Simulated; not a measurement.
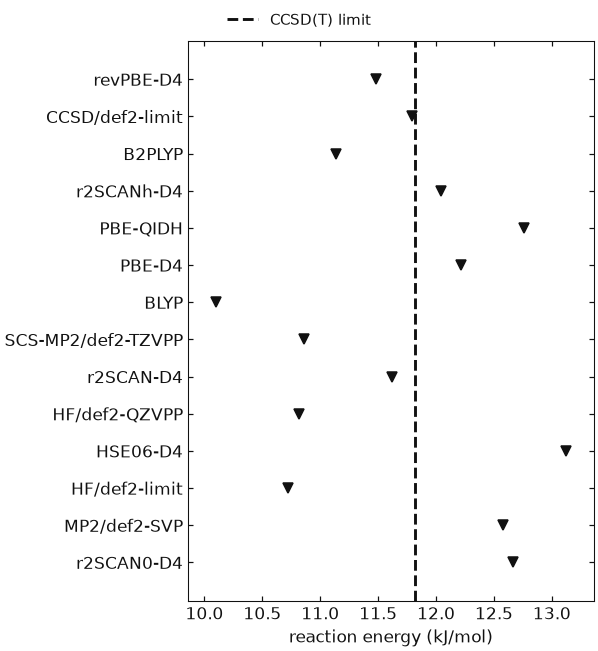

Electronic reaction energy of GeHBr ([GeH][Br]) [singlet] + HCl (Cl) → GeHCl ([Cl][GeH]) [singlet] + HBr (Br) (SMILES in brackets) at several levels (functionals in def2-TZVPP unless a basis is named), isolated molecules at PBE0-D4 triple-zeta geometries, minima by their frequencies, no zero-point or thermal terms. The line is frozen-core CCSD(T) at the basis limit (MP2 extrapolated from triple and quadruple zeta, plus CCSD(T) less MP2 in a smaller set). B2PLYP and PBE-QIDH hold a correlation term that converges slowly with the basis, so part of the distance to the limit is basis error. No dispersion term is added to B2PLYP, PBE-QIDH and BLYP. The distance of SCS-MP2/def2-TZVPP and MP2/def2-SVP to the limit includes basis error.

Q: What do zero-point energy and temperature add?

A: Zero-point change −1.2 kJ/mol; at 298.15 K and 1 bar the CCSD(T) limit plus thermal terms gives an enthalpy of reaction of 10.3 and a free energy of 10.2 kJ/mol (harmonic PBE0-D4 modes, ideal gas).

Q: Give the values.

A:
```csv
level,kJ/mol,less CCSD(T) limit
revPBE-D4,11.5,−0.3
CCSD/def2-limit,11.8,0.0
B2PLYP,11.1,−0.7
r2SCANh-D4,12.0,0.2
PBE-QIDH,12.8,0.9
PBE-D4,12.2,0.4
BLYP,10.1,−1.7
SCS-MP2/def2-TZVPP,10.9,−1.0
r2SCAN-D4,11.6,−0.2
HF/def2-QZVPP,10.8,−1.0
HSE06-D4,13.1,1.3
HF/def2-limit,10.7,−1.1
MP2/def2-SVP,12.6,0.8
r2SCAN0-D4,12.7,0.8
CCSD(T) limit,11.8,0.0
```

Known limits of this run: no scalar relativity up to krypton; outer-core shells are correlated without core-valence functions, which makes the correlated values less sure.
